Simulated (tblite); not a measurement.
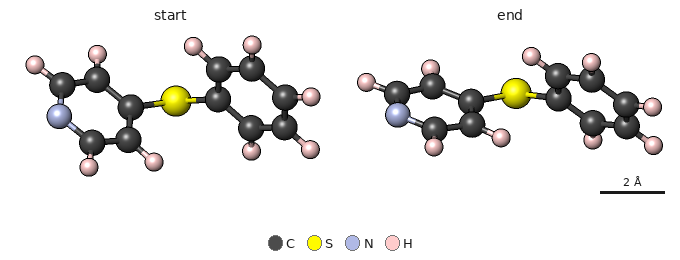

The structure of C11H9NS before (left) and after (right) a relaxation, at one scale.

Style: ball-and-stick. Shown at a tilt.

Computed with tblite, GFN2-xTB geometry optimisation, gas phase. 

> Describe what moved and what it gained.

An H atom moves most after the best rigid fit: 0.97 Å. By element the largest moves are H 0.97 Å, C 0.58 Å, S 0.26 Å, N 0.11 Å. Some distances before and after: C–N 1.355 → 1.323 Å, C–H 1.100 → 1.080 Å, C–C 1.406 → 1.388 Å, C–S 1.781 → 1.768 Å. Among the angles between lasting bonds that change: C–C–C 118.4° → 120.6°. Groups turn about C–S by about 30°. After 103 geometry steps the energy has fallen by 18.5 kJ/mol. The run took 1.7 s on 2 threads of Intel(R) Xeon(R) CPU @ 2.80GHz, on a shared host.
